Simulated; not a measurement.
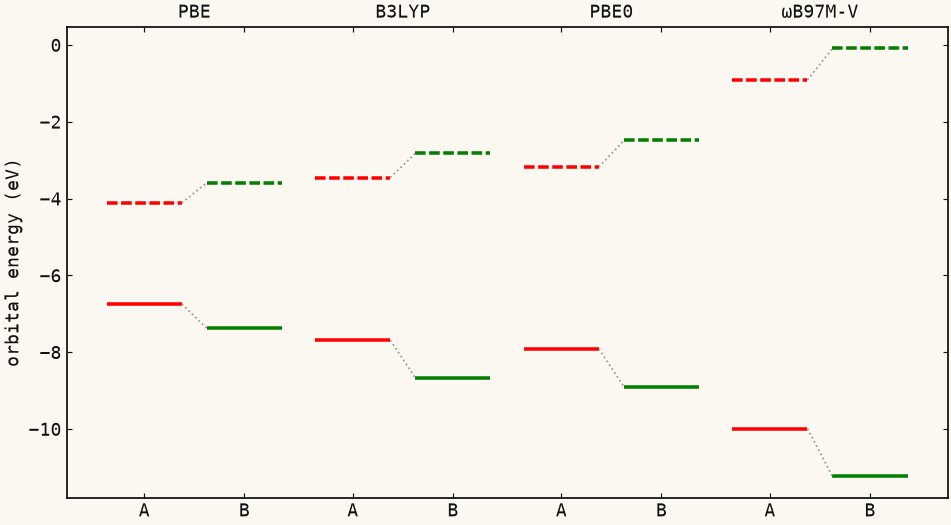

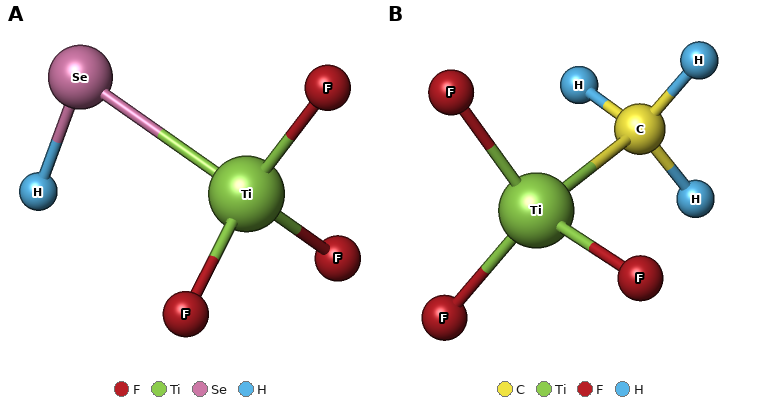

One change: A, TiHSeF₃ (SMILES [F][Ti]([F])([F])[SeH]), becomes B, CH₃F₃Ti (SMILES [CH3][Ti]([F])([F])[F]). SeH on Ti is replaced by CH₃. HOMO (solid) and LUMO (dashed) computed in def2-TZVPP at PBE0-D4/def2-TZVP geometries, both minima by their frequencies, gas phase.

What does the change do to HOMO and LUMO?

Answer. PBE: the HOMO falls by 0.64 eV, the LUMO rises by 0.52 eV, and the separation goes from 2.63 to 3.79 eV. B3LYP: the HOMO falls by 0.98 eV, the LUMO rises by 0.63 eV, and the separation goes from 4.24 to 5.85 eV. PBE0: the HOMO falls by 0.99 eV, the LUMO rises by 0.69 eV, and the separation goes from 4.73 to 6.41 eV. ωB97M-V: the HOMO falls by 1.24 eV, the LUMO rises by 0.82 eV, and the separation goes from 9.08 to 11.14 eV.

Do the functionals agree on the effect?

Answer. They agree on the direction for both levels; the HOMO shift lies between −1.24 and −0.64 eV and the LUMO shift between 0.52 and 0.82 eV, while the separations themselves differ by up to 7.4 eV between functionals.
